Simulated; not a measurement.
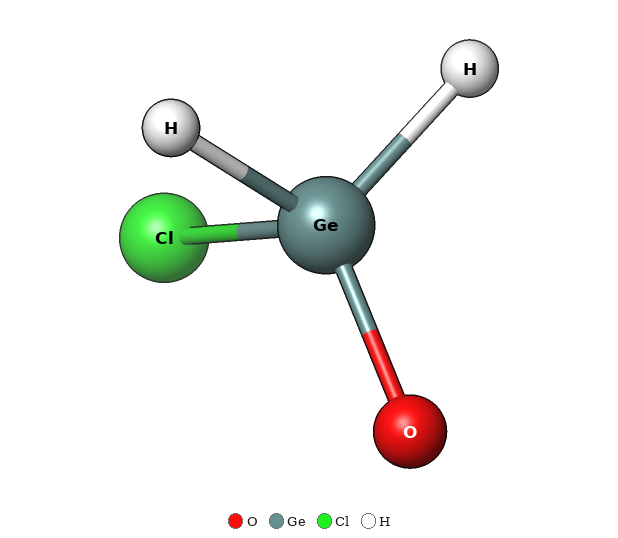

The species has charge −1 and is a spin singlet. Computed geometry: PBE0-D4/def2-TZVPD optimisation. No frequency run is at hand to confirm it as a minimum. Properties computed with RHF-CCSD(T), frozen core/def2-TZVPPD.

What does the calculation give?

The species is ClGeH2O(-) (`[O-][GeH2][Cl]`).
- T1 diagnostic: 0.016

Timing: the CCSD(T)/def2-TZVPPD run behind this (5 atoms in its input) took 75 s of wall time on 2 threads of Arm Neoverse V2. The host was shared, and the program was a development build.
